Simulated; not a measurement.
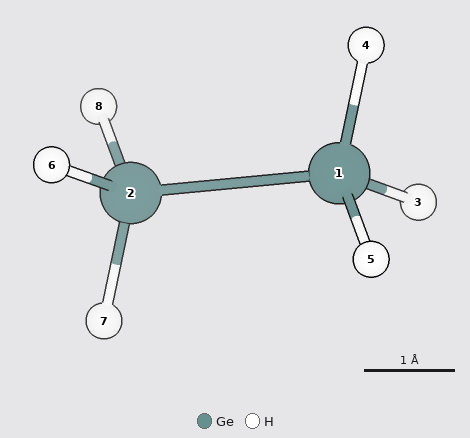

**Figure 1.** The input geometry (ball-and-stick view, seen at a tilt; atoms are numbered from 1 in the order of the input). Sticks mark near contacts.

Geometry relaxation, with input and output: Ge2H6

- system: Ge2H6, SMILES [GeH3][GeH3]
- method: CCSDT(Q)/ANO-RCC-MB, RHF, sfX2C

The run did not end well. The geometry comes from this level: PBE0-D4/def2-TZVP.

Input
```yaml
basis:
  gaussian:
    orbitals: ANO-RCC-MB.json
    fitting: {mean_field: def2-universal-jkfit, correlation: aug-cc-pVTZ-rifit.json}
crystal:
  periodic: [false, false, false]
  atoms:
    - {symbol: Ge, position_ang: [-0.569150, 0.281910, -1.029950]}
    - {symbol: Ge, position_ang: [0.569150, -0.281910, 1.029950]}
    - {symbol: H, position_ang: [-0.360530, -0.825230, -2.075830]}
    - {symbol: H, position_ang: [-2.077470, 0.442320, -0.780090]}
    - {symbol: H, position_ang: [-0.023210, 1.601970, -1.597890]}
    - {symbol: H, position_ang: [0.367430, 0.829100, 2.073090]}
    - {symbol: H, position_ang: [2.076310, -0.450460, 0.778490]}
    - {symbol: H, position_ang: [0.017470, -1.597700, 1.602230]}
correlation: {method: ccsdt_q}
accuracy: low
relax: {escape_saddle: false}
output: {orbitals: {seedname: orbitals}}
```

Command:
```bash
dft run run.yaml --threads 1 --pin off --max-ram 3480MiB --events-out events.jsonl --progress --plain --runs-dir runs
```

What the program printed
```
The last accepted step is kept in runs//last_step.txt (removed where the run ends without a failure and the disk answers)
Functional definition: HF
  name "HF"
  exchange = exact_x
  correlation = 0
640 factors; integrals over basis functions are off by at most 1.5e-2 eV
658 factors; integrals over basis functions are off by at most 1.4e2 eV
mean field evaluation 1: about -114221.6093 eV, gradient 4.7e0 eV
mean field evaluation 2: about -114221.7303 eV, gradient 1.1e0 eV
mean field evaluation 4: about -114221.7387 eV, gradient 3.2e-5 eV
mean field evaluation 8: about -114221.7386 eV, gradient 9.0e-2 eV
mean field -114221.73869903 eV, -4197.5714749140 hartree, gradient 3.1e-7 eV, S^2 0.000000; 0 other end points of the search recorded, 0 dependent functions left out
18 core orbitals not correlated: weight in the atoms' cores, before any rotation towards them, 1.000 or more for the frozen orbitals, at most 0.000 for the correlated occupied ones
reference -114221.73869903 eV, -4197.5714749140 hartree; 17, 17 occupied and 7, 7 virtual orbitals, 658 factors
second order -2.03649041 eV of doubles, -0.00000000 eV of singles
cycle   1  -2.67572570 eV  change   -6.4e-1 eV  update   7.4e-2
cycle   2  -3.06405132 eV  change   -3.9e-1 eV  update   2.9e-2
cycle   3  -3.07160504 eV  change   -7.6e-3 eV  update   3.6e-3
cycle   4  -3.07489922 eV  change   -3.3e-3 eV  update   1.3e-3
cycle   5  -3.07515838 eV  change   -2.6e-4 eV  update   3.0e-4
cycle   6  -3.07493550 eV  change    2.2e-4 eV  update   8.9e-5
cycle   7  -3.07489500 eV  change    4.0e-5 eV  update   2.5e-5
cycle   8  -3.07491207 eV  change   -1.7e-5 eV  update   6.8e-6
cycle   9  -3.07491550 eV  change   -3.4e-6 eV  update   2.1e-6
perturbative correction -0.00071904 eV, -0.0000264243 hartree
the calculation of the forces begins
relax step   1: F+E_penalty+E_count = -114224.81433357 eV  Δ(F+E_penalty+E_count) = +0.000e0 eV  max|allowed force component| = 1.297e0 eV/Å  Δτ_max = 0.0000 Å  (34 SCF iters, accepted)
these checks for a lower state are left out or cut short: starts, cluster_reference, orbital_swaps, neighbouring_geometries, increment
640 factors; integrals over basis functions are off by at most 1.5e-2 eV
658 factors; integrals over basis functions are off by at most 1.4e2 eV
mean field -114221.80638229 eV, -4197.5739622280 hartree, gradient 8.3e-7 eV, S^2 0.000000; 0 other end points of the search recorded, 0 dependent functions left out
18 core orbitals not correlated: weight in the atoms' cores, before any rotation towards them, 1.000 or more for the frozen orbitals, at most 0.000 for the correlated occupied ones
reference -114221.80638229 eV, -4197.5739622280 hartree; 17, 17 occupied and 7, 7 virtual orbitals, 658 factors
second order -2.18095134 eV of doubles, -0.00000000 eV of singles
cycle   1  -2.89302777 eV  change   -7.1e-1 eV  update   8.2e-2
cycle   2  -3.34808518 eV  change   -4.6e-1 eV  update   3.4e-2
cycle   3  -3.35766060 eV  change   -9.6e-3 eV  update   4.6e-3
cycle   4  -3.36235829 eV  change   -4.7e-3 eV  update   1.7e-3
cycle   5  -3.36273420 eV  change   -3.8e-4 eV  update   4.1e-4
cycle   6  -3.36235507 eV  change    3.8e-4 eV  update   1.3e-4
cycle   7  -3.36228206 eV  change    7.3e-5 eV  update   3.7e-5
cycle   8  -3.36231414 eV  change   -3.2e-5 eV  update   1.1e-5
cycle   9  -3.36232212 eV  change   -8.0e-6 eV  update   3.5e-6
cycle  10  -3.36231911 eV  change    3.0e-6 eV  update   1.2e-6
perturbative correction -0.00114871 eV, -0.0000422143 hartree
the calculation of the forces begins
relax step   2: F+E_penalty+E_count = -114225.16985011 eV  Δ(F+E_penalty+E_count) = -3.555e-1 eV  max|allowed force component| = 3.463e-1 eV/Å  Δτ_max = 0.1166 Å  (24 SCF iters, accepted)
these checks for a lower state are left out or cut short: starts, cluster_reference, orbital_swaps, neighbouring_geometries, increment
640 factors; integrals over basis functions are off by at most 1.5e-2 eV
658 factors; integrals over basis functions are off by at most 1.4e2 eV
mean field evaluation 16: about -114221.7902 eV, gradient 4.7e-4 eV
mean field -114221.79017860 eV, -4197.5733667536 hartree, gradient 8.4e-7 eV, S^2 0.000000; 0 other end points of the search recorded, 0 dependent functions left out
18 core orbitals not correlated: weight in the atoms' cores, before any rotation towards them, 1.000 or more for the frozen orbitals, at most 0.000 for the correlated occupied ones
reference -114221.79017860 eV, -4197.5733667536 hartree; 17, 17 occupied and 7, 7 virtual orbitals, 658 factors
second order -2.19411055 eV of doubles, -0.00000000 eV of singles
cycle   1  -2.91180349 eV  change   -7.2e-1 eV  update   8.2e-2
cycle   2  -3.37164694 eV  change   -4.6e-1 eV  update   3.4e-2
cycle   3  -3.38115075 eV  change   -9.5e-3 eV  update   4.5e-3
cycle   4  -3.38594040 eV  change   -4.8e-3 eV  update   1.7e-3
cycle   5  -3.38640919 eV  change   -4.7e-4 eV  update   4.1e-4
cycle   6  -3.38603617 eV  change    3.7e-4 eV  update   1.3e-4
cycle   7  -3.38595868 eV  change    7.7e-5 eV  update   3.7e-5
cycle   8  -3.38598895 eV  change   -3.0e-5 eV  update   1.1e-5
cycle   9  -3.38599676 eV  change   -7.8e-6 eV  update   3.4e-6
cycle  10  -3.38599393 eV  change    2.8e-6 eV  update   1.1e-6
```

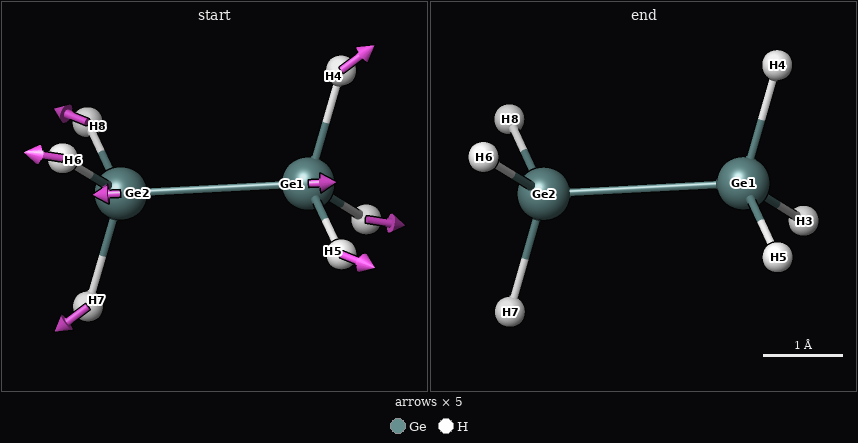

**Figure 2.** Before (left) and after (right) the relaxation, at one scale (ball-and-stick view, seen at a tilt). The pink arrows give the displacements, magnified 5 times. The run was cut off at its time limit before the relaxation converged, so the last structure is only a point on the way. The energy falls by 0.356 eV in 1 geometry step. Largest force component: 1.3 eV/Å at the start, 0.35 eV/Å at the end. The largest moves after the best rigid fit, 0.12 Å, are those of H3, H4, H5, H6, H7 and H8. By element the largest moves are H 0.12 Å, Ge 0.08 Å. Among the contacts that change: Ge1–Ge2 2.420 → 2.577 Å, Ge1–H3 1.537 → 1.604 Å. (Atoms are counted from 1 in the order of the input.)

```
perturbative correction -0.00114098 eV, -0.0000419304 hartree
the calculation of the forces begins
```

Trajectory as extended XYZ (Å, eV, eV/Å), 2 frames, from step=1 to step=2
```
8
Properties=species:S:1:pos:R:3:forces:R:3 step=1 energy=-114224.81433
Ge   -0.5692    0.2819   -1.0299    0.0090  -0.0045   0.0168
Ge    0.5692   -0.2819    1.0299   -0.0091   0.0046  -0.0166
H    -0.3605   -0.8252   -2.0758    0.1802  -0.9533  -0.8988
H    -2.0775    0.4423   -0.7801   -1.2971   0.1378   0.2163
H    -0.0232    1.6020   -1.5979    0.4706   1.1356  -0.4875
H     0.3674    0.8291    2.0731   -0.1744   0.9564   0.8964
H     2.0763   -0.4505    0.7785    1.2963  -0.1446  -0.2177
H     0.0175   -1.5977    1.6022   -0.4754  -1.1321   0.4911
8
Properties=species:S:1:pos:R:3:forces:R:3 step=2 energy=-114225.16985
Ge   -0.6062    0.3002   -1.0969    0.1914  -0.0948   0.3463
Ge    0.6062   -0.3002    1.0969   -0.1914   0.0948  -0.3463
H    -0.3855   -0.8582   -2.1849    0.0203  -0.0989  -0.0889
H    -2.1796    0.4666   -0.8308   -0.1314   0.0133   0.0257
H    -0.0328    1.6783   -1.6855    0.0503   0.1157  -0.0467
H     0.3925    0.8621    2.1820   -0.0198   0.0992   0.0887
H     2.1784   -0.4749    0.8292    0.1313  -0.0139  -0.0258
H     0.0269   -1.6739    1.6899   -0.0507  -0.1154   0.0470
```

What the run reported

| quantity | value |
| --- | --- |
| outcome | stopped at the time limit |
| hardware | 1 thread of Intel Xeon @ 2.50GHz (Skylake/Cascade Lake), 16 GiB of memory available, shared host |
| wall time | 11 min |
| peak memory | 1.5 GiB |

Diagnosis

The run was cut off by its time limit, so the output is incomplete. The input asks for low accuracy.
